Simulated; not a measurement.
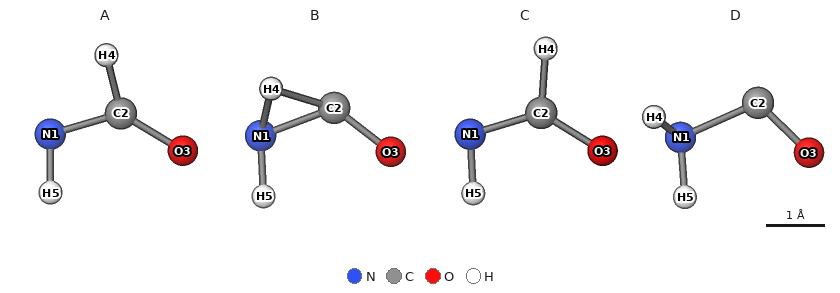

4 geometries from a converged minimum-energy path of CH2NO (charge −1), shuffled. A ball-and-stick model, seen face on.

Theory: RKS CAM-B3LYP/6-31G* in the program. Run with 5 movable images; climbing image; force threshold 0.05 eV/Å; iteration limit 60; starting path through a guess of the saddle point.

Which frame is the transition state?

B. In order along the path, whose images run from 0 to 6: D (image 1, +3.3 kcal/mol), B (image 3, +37.0 kcal/mol), A (image 5, −28.1 kcal/mol), C (image 6, −40.9 kcal/mol). A hydrogen atom shifts from one atom to another. Breaking: N1–H4 (1.02 → 1.27 at the top → 2.02 Å). Forming: C2–H4 (2.08 → 1.32 at the top → 1.13 Å).

Limits of the set-up: the basis has no diffuse functions, which an anion needs.

Of two timed runs behind this, the shorter took 61 s of wall time and the longer 1.7 min, on one thread of Intel Xeon at 2.5 GHz (Skylake/Cascade Lake). The hosts were shared, and the program was a development build.
